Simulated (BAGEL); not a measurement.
# FCI/STO-3G (density fitting with cc-pvqz-jkfit) run of [SiCl3]+ (SMILES Cl[Si+](Cl)Cl)

Aim: the vertical singlet–triplet gap of [SiCl3]+ at FCI/STO-3G (density fitting with cc-pvqz-jkfit), from 2 runs. 

The calculation is run with BAGEL 1.2.2.

1 further run of the same task is left out (set aside as unsound or not needed).

### 1 The system as given

The species is [SiCl3]+ (4 atoms), meant as a singlet with charge +1. As SMILES, `Cl[Si+](Cl)Cl`. The coordinates come from a PBE0-D4/def2-TZVP relaxation.

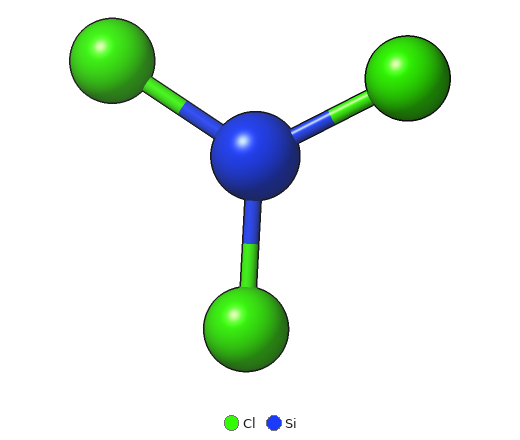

The structure, seen from a chosen angle (chlorine green, silicon blue).

### 2 A single-point energy at FCI/STO-3G (density fitting with cc-pvqz-jkfit)

Input file fci.json:

```json
{ "bagel" : [

{
  "title" : "molecule",
  "basis" : "sto-3g",
  "df_basis" : "cc-pvqz-jkfit",
  "angstrom" : "true",
  "geometry" : [
    { "atom" : "Cl", "xyz" : [   -1.556000,   -0.622300,    0.990900 ] },
    { "atom" : "Si", "xyz" : [    0.000000,   -0.000100,   -0.000100 ] },
    { "atom" : "Cl", "xyz" : [    1.772000,   -0.669600,    0.449500 ] },
    { "atom" : "Cl", "xyz" : [   -0.216000,    1.292000,   -1.440300 ] }
  ]
},
{
  "title" : "hf",
  "charge" : 1
},
{
  "title" : "fci",
  "nstate" : 1,
  "charge" : 1,
  "ncore" : 20
}

]}
```

Started as:

```
$ BAGEL_NUM_THREADS=1 BAGEL fci.json > fci.out
```

Log:

```text
* using 1 threads per process

  ===============================================================
  ===============================================================

  *** Geometry ***

  { "atom" : "Cl", "xyz" : [     -2.940414,     -1.175977,      1.872530 ] },
  { "atom" : "Si", "xyz" : [      0.000000,     -0.000189,     -0.000189 ] },
  { "atom" : "Cl", "xyz" : [      3.348595,     -1.265361,      0.849432 ] },
  { "atom" : "Cl", "xyz" : [     -0.408181,      2.441526,     -2.721773 ] },

  Number of auxiliary basis functions:      592

  Since a DF basis is specified, we compute 2- and 3-index integrals:
    o Being stored without compression. Storage requirement is 0.006 GB

  Number of basis functions:       36
  Number of electrons      :       65

    * METHOD: MOLECULE                             0.25

  *** RHF ***

  === Nuclear Repulsion ===
   330.1271509275

      * DIIS with orbital gradients will be used.

  === RHF iteration (sto-3g) ===
      0      -1648.99853222          0.01604246           0.05
      1      -1649.16801617          0.00549980           0.05
      2      -1649.18457377          0.00033717           0.05
      3      -1649.18473933          0.00008774           0.05
      4      -1649.18474840          0.00002080           0.05
      5      -1649.18474890          0.00000277           0.05
      6      -1649.18474891          0.00000027           0.05
      7      -1649.18474891          0.00000002           0.05
      8      -1649.18474891          0.00000000           0.05
    * SCF iteration converged.

    * Permanent dipole moment:
           (   -0.000018,     0.000314,     0.000328) a.u.

    * METHOD: HF                                   0.56

  ---------------------------
        FCI calculation
  ---------------------------

  Performs exactly the same way as Knowles & Handy 1984 CPL

  o alpha-beta strings
      length:          3640
  o size of the space
      determinant space:  3312400
      spin-adapted space: 866320

  o single displacement lists (alpha)
      length:        109200
  o single displacement lists (beta)
      length:        109200

     guess   0:   closed 111111111111....     open ................

  === FCI iteration ===

      0  0     -1649.18474891     1.74e-04     11.07
      1  0     -1649.25125657     8.12e-05     11.04
      2  0     -1649.26165643     3.58e-05     11.07
      3  0     -1649.26349568     1.76e-05     11.09
      4  0     -1649.26381823     7.42e-06     11.08
      5  0     -1649.26387925     3.67e-06     11.12
      6  0     -1649.26389108     1.49e-06     11.11
      7  0     -1649.26389294     6.92e-07     11.03
      8  0     -1649.26389334     2.89e-07     10.96
      9  0     -1649.26389340     1.13e-07     10.97
     10  0     -1649.26389341     4.69e-08     10.92
     11  0     -1649.26389341     1.91e-08     10.98
     12  0     -1649.26389341     8.97e-09     10.90
     13  0     -1649.26389341     3.33e-09     10.86
     14  0     -1649.26389341     1.34e-09     10.96
     15  0     -1649.26389341     5.34e-10     10.90
     16  0     -1649.26389341     2.24e-10     10.92
     17  0 *   -1649.26389341     9.98e-11     10.12

     * ci vector, state   0, <S^2> = -0.0000
       222222222222....    -0.9619133933
       222222b22222a...     0.0557084530
       222222a22222b...     0.0557084530
       222222.222222...     0.0500740152

    * METHOD: FCI                                199.52

  ===============================================================
```

It took 3.3 min on 1 thread of Arm Neoverse V2, shared host; peak memory 7.8 GiB.

### 3 The triplet at the same level

Input file job.json:

```json
{ "bagel" : [

{
  "title" : "molecule",
  "basis" : "sto-3g",
  "df_basis" : "cc-pvqz-jkfit",
  "angstrom" : true,
  "geometry" : [
    { "atom" : "Cl", "xyz" : [   -1.556000,   -0.622300,    0.990900 ] },
    { "atom" : "Si", "xyz" : [    0.000000,   -0.000100,   -0.000100 ] },
    { "atom" : "Cl", "xyz" : [    1.772000,   -0.669600,    0.449500 ] },
    { "atom" : "Cl", "xyz" : [   -0.216000,    1.292000,   -1.440300 ] }
  ]
},
{
  "title" : "hf",
  "charge" : 1
},
{
  "title" : "fci",
  "nstate" : 1,
  "charge" : 1,
  "ncore" : 20,
  "nspin" : 2
}

]}
```

Started as:

```
$ BAGEL_NUM_THREADS=1 BAGEL job.json > job.out
```

Log:

```text
* using 1 threads per process

  ===============================================================
  ===============================================================

  *** Geometry ***

  { "atom" : "Cl", "xyz" : [     -2.940414,     -1.175977,      1.872530 ] },
  { "atom" : "Si", "xyz" : [      0.000000,     -0.000189,     -0.000189 ] },
  { "atom" : "Cl", "xyz" : [      3.348595,     -1.265361,      0.849432 ] },
  { "atom" : "Cl", "xyz" : [     -0.408181,      2.441526,     -2.721773 ] },

  Number of auxiliary basis functions:      592

  Since a DF basis is specified, we compute 2- and 3-index integrals:
    o Being stored without compression. Storage requirement is 0.006 GB

  Number of basis functions:       36
  Number of electrons      :       65

    * METHOD: MOLECULE                             0.25

  *** RHF ***

  === Nuclear Repulsion ===
   330.1271509275

[... 8 lines left out ...]
    * SCF iteration converged.
[... 1 line left out ...]
    * Permanent dipole moment:
[... 67 lines left out ...]
     * ci vector, state   0, <S^2> = 2.0000
       2222222222a2a...    -0.9305934836
       222222a2b222aa..     0.0853162470
       222a222222a2ab..     0.0765501489
       222a222222a2ba..     0.0738539669
       22222222b2a2aa..     0.0714771183
       2222222b2a22aa..     0.0714757261
       22222a2222a2a.b.     0.0709468422
       222222a2a222ab..    -0.0597405292
       22222222b2a2a.a.     0.0589427355
       22222b2222a2a.a.     0.0575267814
       22222222a2a2a.b.     0.0561994416
       22222ba22222aa..     0.0556955794
       2222b2222a22aa..     0.0509896419
       22222b2222a2aa..     0.0509885470

    * METHOD: FCI                                324.83

  ===============================================================
```

Wall time 5.4 min (1 thread of Arm Neoverse V2, shared host); peak memory 5.9 GiB.

### 4 What came out

Level: FCI/STO-3G (density fitting with cc-pvqz-jkfit), 20 core orbitals frozen.

| quantity | value |
| --- | --- |
| singlet: total energy | -1649.26389 Eh |
| triplet: total energy | -1649.03122 Eh |
| vertical energy of the triplet above the singlet | 6.331 eV |

What this shows: At this shape the triplet lies 6.33 eV (146 kcal/mol) above the singlet. In a minimal basis such a difference can be off by several eV, whatever the method.
